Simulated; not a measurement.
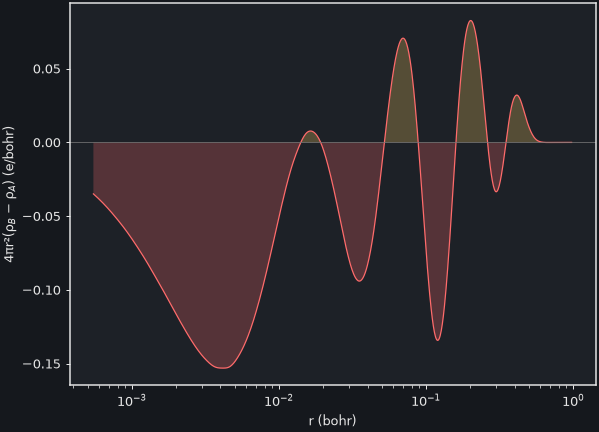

The uranium ion U⁵⁶⁺ in [Kr] was computed by two methods: B86b + PBE correlation; exchange-only LDA. Both runs are Dirac and spherical. Computed with the in-house radial solver.

The plot shows the radial density of run B less that of run A; on the logarithmic r axis, areas aren't charges.

A is B86b + PBE correlation and B is exchange-only LDA.

Where does the charge move between the methods?

B holds 0.011 electrons more than A where the difference is positive (most at r = 0.20 bohr) and as many fewer where it is negative (most at r = 0.0042 bohr), out of 36 electrons.

Cost: two timed runs behind this needed 0.09 s of wall time each, on one thread (processor not recorded).
